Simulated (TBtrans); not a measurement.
# Phenylene between adatoms on two Pt(111) faces, 3 x 3 cell: one junction, two ways to compute it

The conductance of phenylene between adatoms on two Pt(111) faces, 3 x 3 cell, counted for one cell of the surface net, at zero bias, for electrons of each energy, on one geometry (PBE, SIESTA), by DZP basis; SZP basis. SZ, SZP and DZP are atomic-orbital bases of growing size. The atoms stand where they were built, without relaxation. Spin–orbit coupling is left out. Both spins are treated alike.

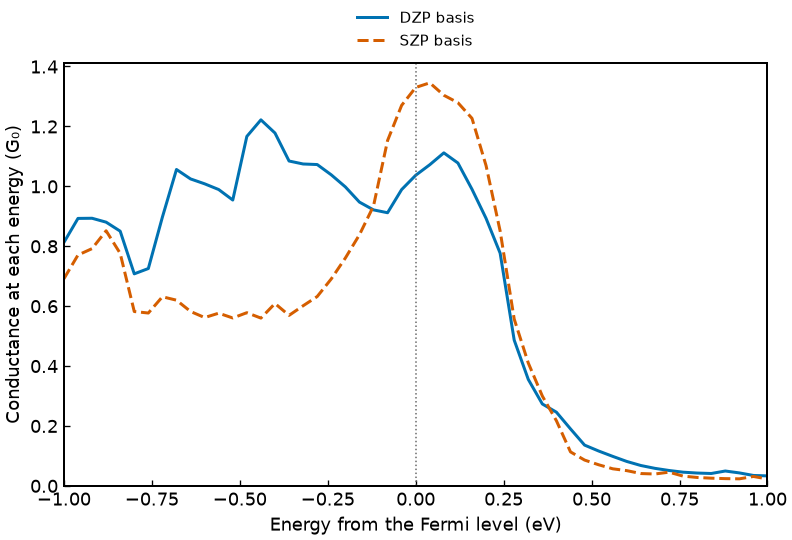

| run | conductance at the Fermi level (G₀ = 2e²/h) |
| --- | --- |
| DZP basis | 1.04 |
| SZP basis | 1.33 |

At the Fermi level the largest conductance, 1.33 G₀ (SZP basis), is 1.3 times the smallest, 1.04 G₀ (DZP basis). Over the whole window the curves differ from the first one by 0.26 (root mean square). The largest difference from the first one anywhere in the window is 0.66 G₀. Peaks and dips narrower than the step between energies can be missed or misdrawn.

Measured cost of this study's runs, whether or not they are used above (TBtrans, transmission, PBE, H2Pt37C3, 84 atoms, k-mesh 4×4×2, transverse mesh 4×4), all on 8 MPI ranks of Arm Neoverse V1, shared host:

| basis | wall time |
| --- | --- |
| DZP | 19 min |
| SZP | 5.8 min |

Each time is that of one step. Some steps read the files of earlier runs, which need not all be listed here.
